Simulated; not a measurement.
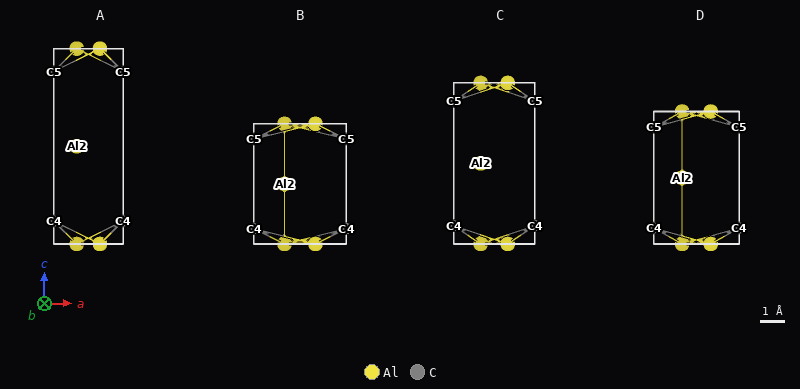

4 geometries from one relaxation of a crystal of Al3C2 (a generated structure, set up in P-6m2) (coarse preliminary run), in shuffled order. Style: ball-and-stick. Shown: the cell of the calculation, along the b axis.

All numbers below come from an electronic-structure code, DFT PBE, scalar-relativistic, plane waves, PAW. Set-up: plane-wave cutoff 420 eV; k-point mesh 6 × 6 × 2; occupations gaussian; smearing width 0.1 eV; collinear spin; cell and atoms relaxed; force threshold 0.04 eV/Å; at most 70 steps.

> Order the frames from highest to lowest energy.

A, C, D, B. They are steps 0, 4, 7, 18, at +1118 meV per atom, +433 meV per atom, +152 meV per atom relative to the last. The energy falls by 1118 meV per atom in 15 accepted moves (18 points after the start). The largest force component goes from 0.038 to 0.02 eV/Å. The pressure goes from 18.90 to −0.01 GPa. The line search rejected the trial step at point 10 of the run, counted from 0. At 2 points the geometry stayed and the basis and grid were re-selected for the new cell (energy shift of 60.5 meV per atom at most each time). The largest moves relative to the cell, 0.055 Å, are those of C atoms. Al stays in place. The drawn cell changes as follows: a = b 3.437 → 4.588 Å (+33.5 %), c 8.358 → 5.140 Å (−38.5 %); the volume changes by +9.6 %. Among the contacts that change: Al–Al 4.179 → 2.570 Å, Al–Al 1.985 → 2.649 Å, C–C 1.960 → 1.315 Å, Al–C 2.213 → 2.730 Å. New near contacts form: Al–Al (4.18 → 2.57 Å), C–C (1.96 → 1.32 Å). The space group stays P-6m2 (No. 187). The program noted that the starting moments weren't kept. The run may lie on a higher electronic state than the lowest, so the end point isn't shown to be the ground-state structure.

Limits of the set-up: the k-point mesh may be coarse for a cell with partly filled bands.

The PBE cell relaxation behind this (5 atoms in its input) took 1.8 min of wall time on one thread of Intel Xeon at 2.7 GHz, with a peak memory of 0.38 GiB. The command was `dft run input.yaml --threads 1 --pin off --max-ram 2560MiB --backend cpu --events-out ev --progress --plain --runs-dir out`. The host was shared, so the time is rough. The program was a development build.
